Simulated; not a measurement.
# Structure: Ti₂CS₂ MXene monolayer

Ti₂CS₂ MXene monolayer; a = 3.125 Å in the plane. The picture shows the structure after relaxing cell and atoms with LDA.

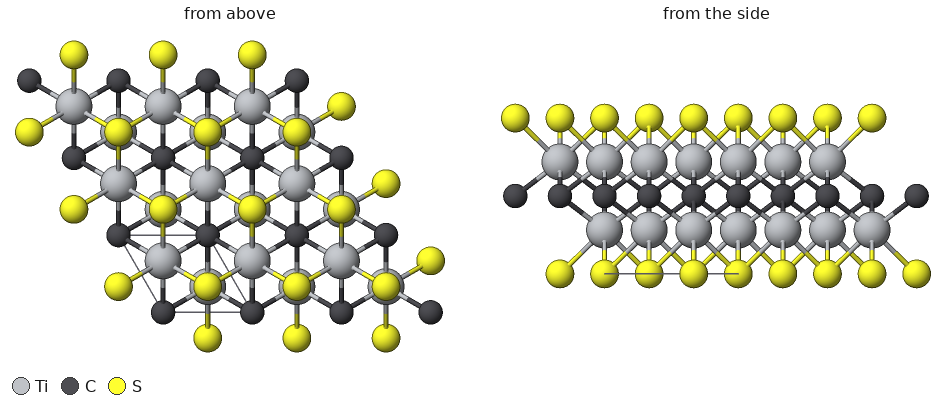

From bottom to top the planes hold S, Ti, C, Ti, S, and the layer measures 5.46 Å from the lowest to the highest nuclei. Around each Ti lie three S and three C, at the corners of a distorted octahedron, 2.16–2.37 Å away. Seen from above, the upper and lower neighbours of Ti show at different places, turned by about 60°, which tells the octahedron from a prism.
